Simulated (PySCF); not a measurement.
# CH₅Al (SMILES [CH3][AlH2]): what the fields show

```csv
atom,x (Å),y (Å),z (Å)
C,-0.0374,-0.0044,-0.9035
Al,0.0564,-0.0174,1.0503
H,0.7057,0.6895,-1.3336
H,0.1228,-0.9962,-1.3548
H,-1.0234,0.3609,-1.2417
H,-0.0572,1.3530,1.8569
H,0.2380,-1.3757,1.8646
```

Geometry: PBE0-D3(BJ)/ma-def2-SVP.

Computed with DFT single point, gas phase, functional B3LYP in PySCF.

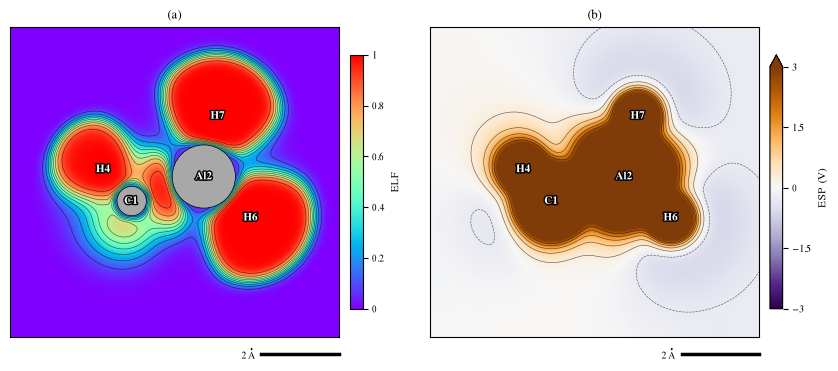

Figure 1. (a) ELF; (b) molecular electrostatic potential on the plane of atoms C1, Al2 and H6. Grey discs cover the atomic cores in the ELF map.

Q: Read the bonding off the picture.

A:
- The plane passes through C, Al and H nuclei.
- C–Al (1.96 Å): the ELF peaks at about 0.95 between the atoms, as expected for a polar covalent bond.
- C–H (1.10 Å): the ELF climbs to about 1 towards the hydrogen, as it does in any bond to H (an ordinary covalent bond to hydrogen).
- Al–H (1.59 Å): the ELF climbs to about 1 towards the hydrogen.
- In this plane, outside the dense part of the molecule, the potential is most negative (−0.6 V) near H6.

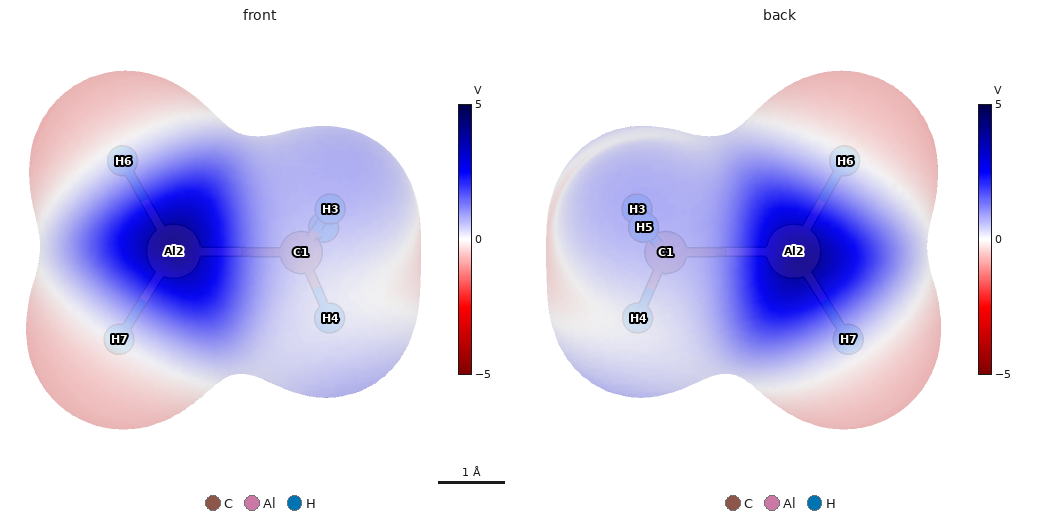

Figure 2. The electrostatic potential painted on the density surface at 0.002 e/bohr³, seen from the front and from behind; the colour scale runs from red (negative) to blue (positive).

Q: Describe the electrostatic potential map.

A: The most negative region (about −0.6 V) lies over H6 and H7, the most positive (about +3.9 V) over Al2.

Cost: the PySCF run behind this (7 atoms in its input) took 2.2 s of wall time on one thread of AMD EPYC 7B13, with a peak memory of 0.44 GiB. The host was shared, so the time is rough.
